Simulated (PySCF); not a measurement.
# CF4 (carbon tetrafluoride): the cost of one run

The runs use PySCF 2.14.0, with density-fitted response routines of our own; the level of theory stands in each step. All values are computed, except where a source is named. Atoms count from 0, in the outputs and in this text.

## Step 1: The molecule as given

5 atoms, charge 0, multiplicity 1; geometry from: GFN2-xTB. The atoms were then displaced at random by about 0.01 Å, so the start is not that level's minimum.

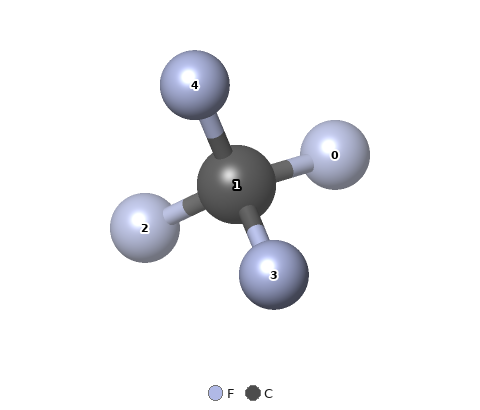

As it starts; fluorine light blue, carbon dark grey, atoms numbered; sticks join atoms by distance.

## Step 2: Optimising the geometry at PBE0-D3(BJ)/def2-SVP

Job settings and geometry (Å):

```
{"job": {"xc": "PBE0", "basis": "def2-SVP", "d3": "d3bj", "grid": 1, "shake": 0.01, "kind": "geom"}, "charge": 0, "multiplicity": 1}
F      0.402730     1.088440    -0.584190
C     -0.003940    -0.003960    -0.005600
F     -0.535250    -0.812620    -0.907670
F      1.072710    -0.572600     0.557430
F     -0.902670     0.266770     0.902130
```

Run with:

```bash
> OMP_NUM_THREADS=1 python probes_run.py task.json out
```

This one command runs all jobs of the session in turn.

**Question.** How long does this first job take on 1 thread of Arm Neoverse V1, shared host, and how much memory does it need?

About 6.8 s, with a peak of 0.31 GiB.
